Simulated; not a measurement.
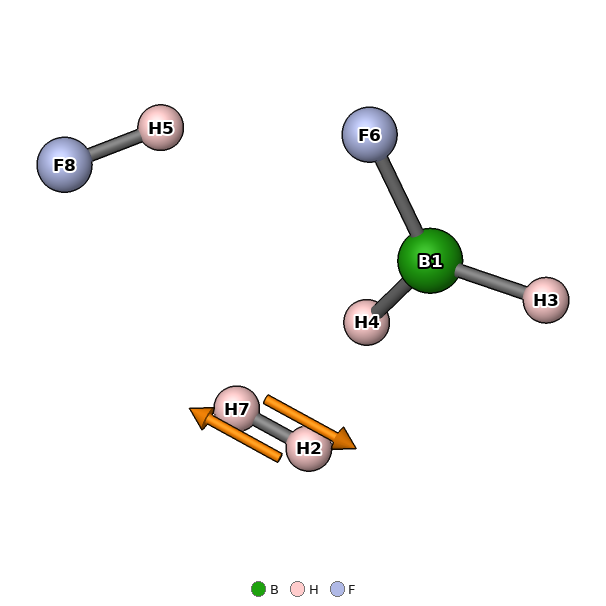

The arrows show one normal mode. Harmonic vibrations computed with RKS PBE0-D4/def2-TZVP at a stationary point of the same level.

Describe the motion.

Answer. Mostly H–H stretching.

Estimate its harmonic wavenumber.

Answer. 4369 cm⁻¹; it is mode 18 of 18 counted from the lowest.

Timing: the PBE0-D4/def2-TZVP vibrational analysis behind this (8 atoms in its input) needed 42 s (wall time) on 2 threads (processor not recorded). The program was a development build.
